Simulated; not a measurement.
# HfC/WSe₂/HfC, plane by plane

A film of WSe₂ between HfC on both sides, with empty space beyond the electrodes. The picture shows the structure after relaxing the atoms with PBE with D3(BJ) dispersion.

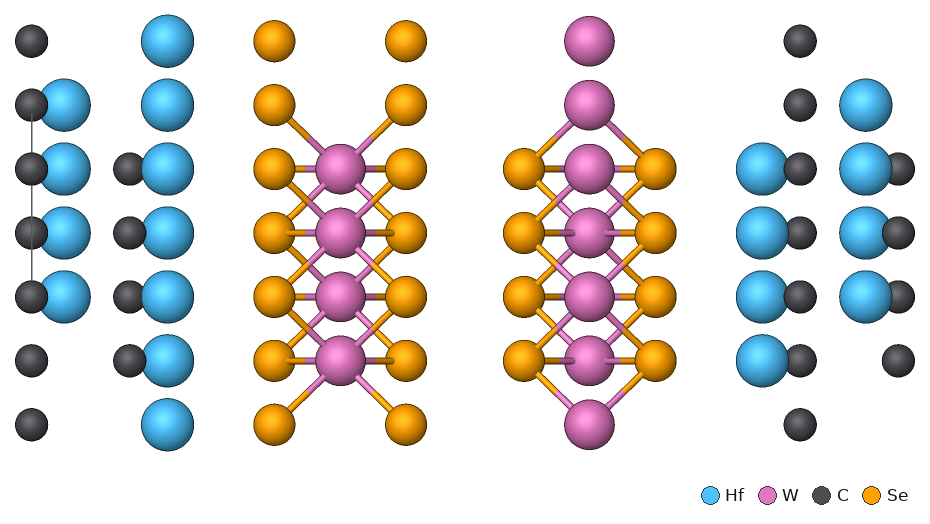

Left to right the picture shows four planes of HfC, six planes that each hold W or Se, and four planes of HfC. From its first to its last plane the WSe₂ film measures 9.81 Å. On both sides the electrode's nearest plane stands 2.75 Å away. To share one net in the plane, the materials are stretched (+) or compressed (−) along the interface: WSe₂ by −0.4 %.

| plane | atoms | distance to the next (Å) |
| --- | --- | --- |
| 1 | 1 C | 0.84 |
| 2 | 1 Hf | 1.69 |
| 3 | 1 C | 0.97 |
| 4 | 1 Hf | 2.75 |
| 5 | 1 Se | 1.70 |
| 6 | 1 W | 1.68 |
| 7 | 1 Se | 3.03 |
| 8 | 1 Se | 1.68 |
| 9 | 1 W | 1.70 |
| 10 | 1 Se | 2.75 |
| 11 | 1 Hf | 0.97 |
| 12 | 1 C | 1.69 |
| 13 | 1 Hf | 0.84 |
| 14 | 1 C |  |

Measured cost: 96 s on 4 threads of Arm Neoverse V1, shared host (relaxation of atoms, PBE+D3(BJ), Hf2WC2Se2, 14 atoms, k-mesh 8×8×1, cutoff 420 eV).
